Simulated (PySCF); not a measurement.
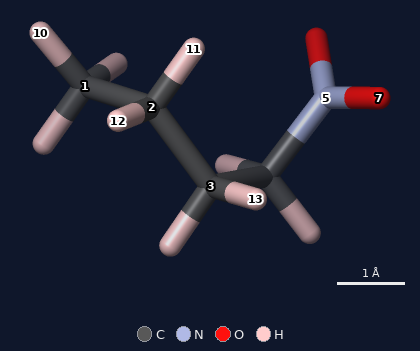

Figure 1. The structure (stick view, seen at a tilt; atoms are numbered from 1 in the order of the input).

Run report: C$_{4}$H$_{9}$NO$_{2}$, NMR shielding calculation

C$_{4}$H$_{9}$NO$_{2}$, SMILES CCCC[N+](=O)[O-], computed with GIAO KT3/pcSseg-2 NMR shielding, non-relativistic, gas phase (PySCF 2.14.0).

The geometry comes from this level: PBE0-D3(BJ)/def2-TZVP. Figures and captions count atoms from 1; the log counts them from 0 in places.

## The program's output
```
coarse grid: 13160 points
cycle   1  E = -368.1103061495  dE =  1.007e+00  |g| = 1.279e+00  |ddm| = 2.636e+00
cycle   2  E = -367.1303862439  dE =  9.799e-01  |g| = 2.674e+00  |ddm| = 3.212e+00
cycle   3  E = -368.4043505535  dE = -1.274e+00  |g| = 2.234e-01  |ddm| = 2.593e+00
cycle   4  E = -368.4102015461  dE = -5.851e-03  |g| = 1.720e-01  |ddm| = 3.082e-01
cycle   5  E = -368.4149067789  dE = -4.705e-03  |g| = 1.035e-01  |ddm| = 1.597e-01
cycle   6  E = -368.4169177345  dE = -2.011e-03  |g| = 2.978e-02  |ddm| = 7.468e-02
cycle   7  E = -368.4170981238  dE = -1.804e-04  |g| = 4.544e-03  |ddm| = 2.130e-02
cycle   8  E = -368.4171027444  dE = -4.621e-06  |g| = 1.160e-03  |ddm| = 5.377e-03
final grid: 126592 points
cycle   9  E = -368.4361281652  dE = -5.776e-04  |g| = 1.382e-02  |ddm| = 1.911e-01
cycle  10  E = -368.4360425563  dE =  8.561e-05  |g| = 2.573e-02  |ddm| = 2.774e-02
cycle  11  E = -368.4361568184  dE = -1.143e-04  |g| = 4.468e-03  |ddm| = 1.902e-02
cycle  12  E = -368.4361603944  dE = -3.576e-06  |g| = 1.228e-03  |ddm| = 3.724e-03
cycle  13  E = -368.4361602339  dE =  1.605e-07  |g| = 1.537e-03  |ddm| = 1.592e-03
cycle  14  E = -368.4361607034  dE = -4.695e-07  |g| = 2.492e-04  |ddm| = 9.749e-04
cycle  15  E = -368.4361607179  dE = -1.453e-08  |g| = 4.380e-05  |ddm| = 2.413e-04
cycle  16  E = -368.4361607184  dE = -4.527e-10  |g| = 9.126e-06  |ddm| = 4.484e-05
```

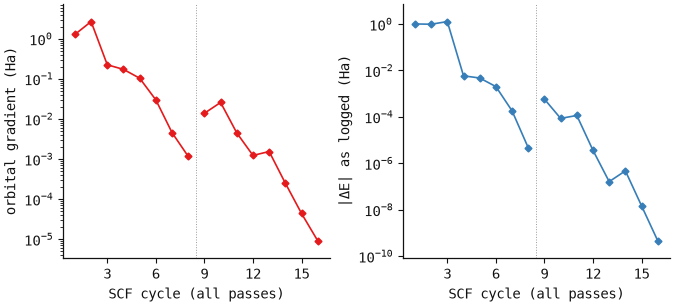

Figure 2. Convergence of the self-consistent field: orbital gradient and size of the energy change against the SCF cycle. The dotted line marks the change from a coarse to the final integration grid. The first 8 cycles use a coarse grid, the final grid takes over at cycle 9, and the field converges after 16 cycles in all.

```
converged SCF energy = -368.4361607184

GIAO shielding tensors (ppm)
atom      isotropic    diamagn.    paramagn.     s11        s22        s33       span
  0 C      169.539     242.993     -73.454    154.946    168.915    184.756     29.810
  1 C      159.783     243.492     -83.709    149.787    160.413    169.148     19.360
  2 C      148.505     244.350     -95.845    141.842    145.841    157.833     15.991
  3 C      108.560     248.370    -139.810     70.459     87.529    167.692     97.233
  4 N     -126.191     307.528    -433.719   -241.484   -182.249     45.158    286.642
  5 O     -314.363     396.419    -710.782   -663.424   -382.840    103.174    766.598
  6 O     -276.223     395.348    -671.571   -603.855   -384.606    159.790    763.645
  7 H       31.070      30.590       0.480     27.428     28.815     36.967      9.538
  8 H       30.219      32.495      -2.276     25.444     29.627     35.585     10.141
  9 H       30.476      28.510       1.966     26.320     27.891     37.218     10.898
 10 H       30.187      32.789      -2.602     26.257     29.446     34.859      8.602
 11 H       30.064      29.650       0.414     24.711     29.167     36.315     11.604
 12 H       28.978      30.788      -1.810     24.784     27.114     35.034     10.250
 13 H       30.122      31.284      -1.162     26.375     28.741     35.251      8.875
 14 H       27.075      33.487      -6.413     25.656     26.539     29.029      3.373
 15 H       27.404      28.866      -1.461     25.000     26.677     30.536      5.537
```

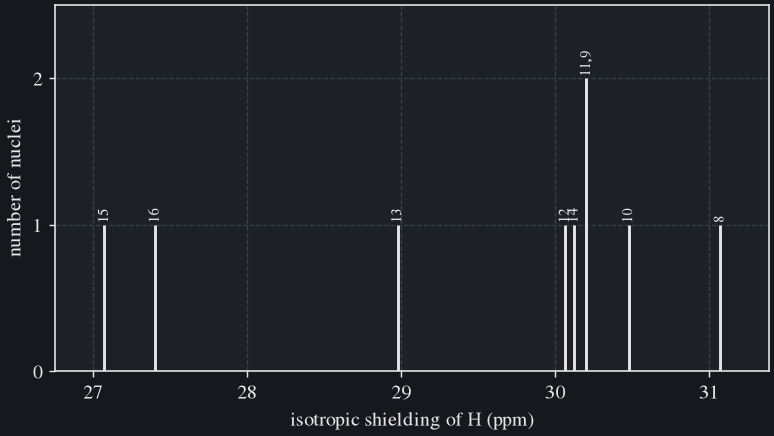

Figure 3. Isotropic shieldings of the hydrogen nuclei in this fixed geometry, labelled by atom number; shielding grows to the right, so chemical shift grows to the left. The least shielded is H15 (27.1 ppm), the most shielded H8 (31.1 ppm).

This output came from the following input.

## The input
```
{"job": {"kind": "nmr", "xc": "KT3", "basis": "pcSseg-2", "pop": false}, "charge": 0, "multiplicity": 1}
C     -1.630853     0.624483     0.673964
C     -0.836927    -0.665085     0.543245
C     -0.025457    -0.771720    -0.741558
C      1.009575     0.321713    -0.920637
N      1.993029     0.302425     0.206697
O      2.070670     1.291082     0.900496
O      2.637693    -0.711039     0.353218
H     -2.282979     0.777199    -0.191098
H     -0.979106     1.496439     0.763588
H     -2.262205     0.603106     1.564137
H     -0.170297    -0.778261     1.404933
H     -1.517812    -1.520223     0.580808
H      0.481007    -1.738344    -0.786261
H     -0.692048    -0.718211    -1.608707
H      0.581202     1.320724    -0.927061
H      1.598773     0.161154    -1.824019
```

The first line tells a small driver script what to run in PySCF; the rest is the geometry in Å.

Launch command:
```bash
OMP_NUM_THREADS=1 python <driver script> task.json out
```

## Summary

- outcome: converged
- total energy: −368.436161 hartree
- HOMO: −6.96 eV
- LUMO: −2.81 eV
- dipole moment: 3.54 D
- isotropic shielding, C: 108.6 to 169.5 ppm
- isotropic shielding, N: −126.2 ppm
- isotropic shielding, O: −314.4 to −276.2 ppm
- isotropic shielding, H: 27.1 to 31.1 ppm
- hardware: 1 CPU thread, shared host
- wall time: 1.7 min
- peak memory: 1.4 GiB

Hardware: one thread of Arm Neoverse V1. The machine was shared with other jobs.
